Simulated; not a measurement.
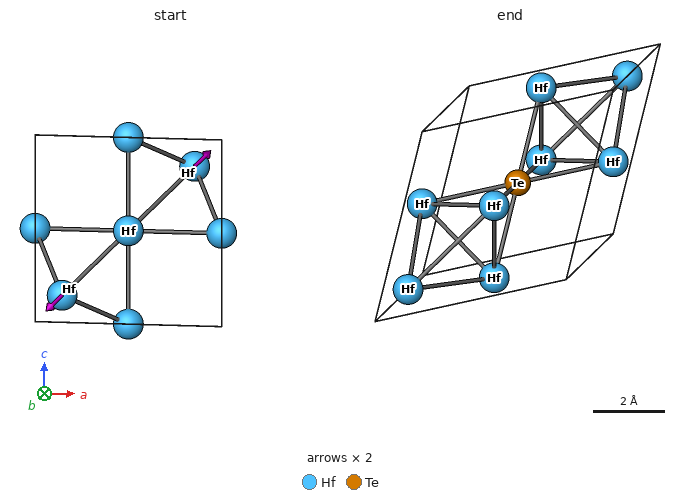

The structure of solid Hf5Te (a generated structure, set up in R-3m) (coarse preliminary run) before (left) and after (right) a relaxation, at one scale. The purple arrows give the displacements (the part carried along by the change of the cell is left out), 2 times their true length.

Style: ball-and-stick. Shown: the cell of the calculation, along the b axis.

These are results of DFT PBE, scalar-relativistic, plane waves, PAW, not measurements. Set-up: plane-wave cutoff 420 eV; k-point mesh 3 × 3 × 3; occupations gaussian; smearing width 0.1 eV; no spin polarisation; cell and atoms relaxed; force threshold 0.04 eV/Å; at most 70 steps.

Q: Describe what moved and what it gained.

A: The energy falls by 1007 meV per atom in 14 accepted moves (17 points after the start). The largest force component goes from 1.1 to 0.034 eV/Å. Pressure: 6.76 GPa at the start and −0.20 GPa at the end. The line search rejected the trial step at point 8 of the run. At 2 points the geometry stayed and the basis and grid were re-selected for the new cell (energy shift of 94.4 meV per atom at most each time). The largest moves relative to the cell, 0.40 Å, are those of Hf atoms. Te stays in place. Cell: a = b = c 5.334 → 5.708 Å (+7.0 %), α 91.5° → 62.2°, β 91.5° → 62.2°, γ 91.5° → 62.2°. Volume −9.0 %. Near-neighbour distances that change, for instance: Hf–Te 3.193 → 5.283 Å, Hf–Te 4.416 → 3.475 Å, Hf–Hf 3.821 → 2.948 Å, Hf–Hf 4.037 → 3.350 Å. New bonds form: Hf–Hf (3.82 → 2.95 Å). Among the angles between lasting bonds that change: Hf–Hf–Te 71.7° → 113.8°, Hf–Hf–Te 108.3° → 66.2°, Hf–Te–Hf 91.5° → 62.2°. The space group stays R-3m (No. 166). The run took 2.4 min on 1 thread of Intel(R) Xeon(R) Processor @ 2.70GHz, with other jobs on the host, peak memory 0.49 GiB.

Limits of the set-up: the k-point mesh is coarse for a cell with partly filled bands.
